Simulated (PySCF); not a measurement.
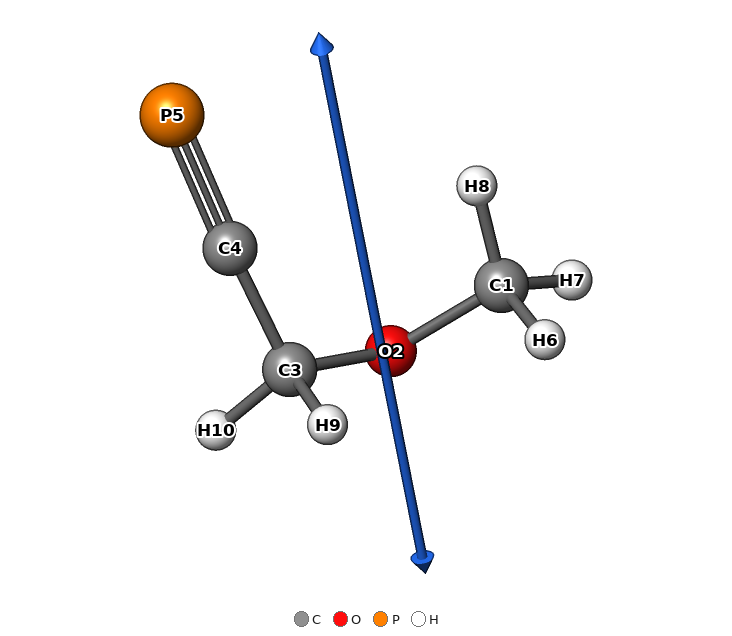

The double arrow shows the direction of the transition dipole to excited singlet state 6 (its length means nothing). Computed geometry: GFN2-xTB optimisation. No frequency run is at hand to confirm it as a minimum. Level of theory: TDDFT CAM-B3LYP/def2-SVPD, vertical, gas phase, core orbitals frozen in the response (PySCF 2.14.0).

Where does the transition lie, and how strong is it?

7.20 eV (172 nm), oscillator strength 0.12, mainly HOMO → LUMO+2 (weight 0.61); transition dipole 2.05 D.

The geometry is semi-empirical. Around P such bond lengths and angles can be off by a tenth of an ångström or more and by several degrees, and values that hang on the shape move with them.

The TDDFT CAM-B3LYP/def2-SVPD run behind this (10 atoms in its input) took 14 s (wall time) on one thread of Arm Neoverse V2, with a peak memory of 0.62 GiB. The host was shared with other jobs.
